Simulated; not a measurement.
# Tunnelling through a barrier: Pb/HfO₂/Pb

Runs of a Pb/HfO₂/Pb, by PBE; each point is a run of its own. The parts are Pb fcc (111), HfO2 fluorite (111) and Pb fcc (111). To fit on one net, parts of the stack are strained in the plane by up to 1.0 %. Spin–orbit coupling is left out, which changes the bands of Pb strongly. Both spins are treated alike. The vertical scale is logarithmic.

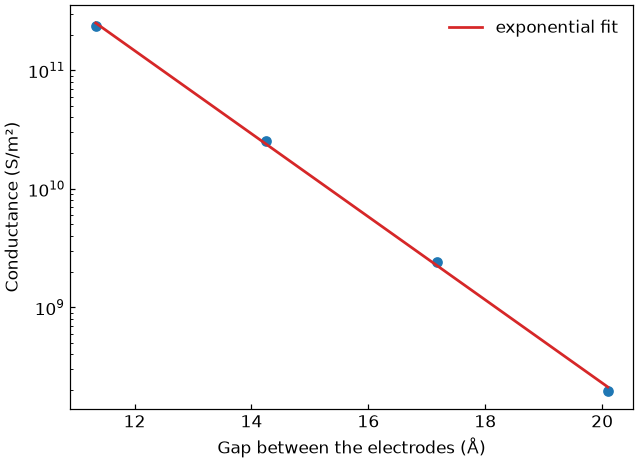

The conductance falls by a factor e for every 1.24 Å, which is a decay of β = 0.81 per Å. Single conductances are uncertain: the largest of the program's own error estimates, for the mesh of k-points, reaches 10 %, and others add to it.

| Gap between the electrodes (Å) | Conductance (S/m²) |
| --- | --- |
| 11.33 | 2.3 × 10¹¹ |
| 14.25 | 2.5 × 10¹⁰ |
| 17.18 | 2.4 × 10⁹ |
| 20.1 | 2.0 × 10⁸ |

Unless a measurement is named, the values are calculated.

Wall times in the study that this comes from, which may hold more runs than are used here (SCF and transmission, PBE, k-mesh 12×12×1, cutoff 420 eV), all on 4 threads of Intel Xeon Platinum 8488C (Sapphire Rapids), shared host:

| formula | atoms | wall time |
| --- | --- | --- |
| HfPb8O2 | 22 | 3.4 min |
| Hf3Pb16O6 | 25 | 3.8 min |
| HfPb4O2 | 28 | 5.1 min |
| Hf5Pb16O10 | 31 | 4.8 min |
